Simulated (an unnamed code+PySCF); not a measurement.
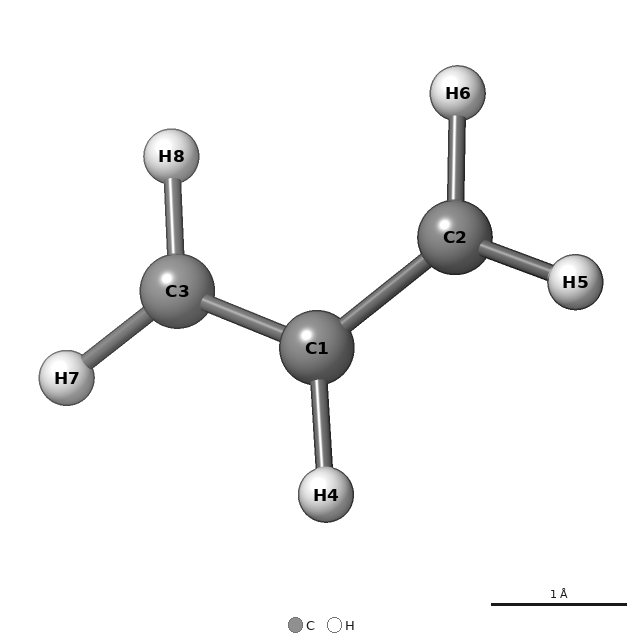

The species has charge +1 and is a spin singlet. Geometry: a fixed input geometry, not necessarily a minimum. Basis: def2-SVP. Computed at fixed atoms with the unnamed code. R, U and RO name restricted, unrestricted and restricted open-shell orbitals; core potentials come with def2 and Stuttgart sets past Kr, some runs use density fitting (about 1 meV), and each entry rests on the lowest determinant that the runs found.

```xyz
8
charge 1, multiplicity 1
C     0.0349   -0.0051   -0.4573
C     0.0473    1.1773    0.2010
C     0.0473   -1.1769    0.2014
H    -0.0132    0.0381   -1.6170
H     0.0310    2.1855   -0.3323
H     0.0324    1.1994    1.3465
H    -0.0432   -2.1676   -0.2793
H     0.0366   -1.2262    1.2831
```

Give total energies (hartree), correlation energies and ⟨S²⟩ of the determinant for R-CCSD(T) (3 frozen); R-r²SCAN; R-ωB97X; RHF; U-MP2 (3 frozen); U-PBE; U-PBE0; U-ωB97X; UHF.

| method | energy (Eh) | correlation (mEh) | ⟨S²⟩ |
| --- | --- | --- | --- |
| RHF | -116.0939 | – | 0.00 |
| UHF | -116.0941 | – | 0.09 |
| U-MP2 (3 frozen) | -116.4630 | -368.9 | 0.09 |
| R-CCSD(T) (3 frozen) | -116.5206 | -426.7 | 0.00 |
| U-PBE | -116.7011 | – | – |
| U-PBE0 | -116.7175 | – | 0.00 |
| R-r²SCAN | -116.7852 | – | – |
| U-ωB97X | -116.8296 | – | 0.00 |
| R-ωB97X | -116.8296 | – | 0.00 |
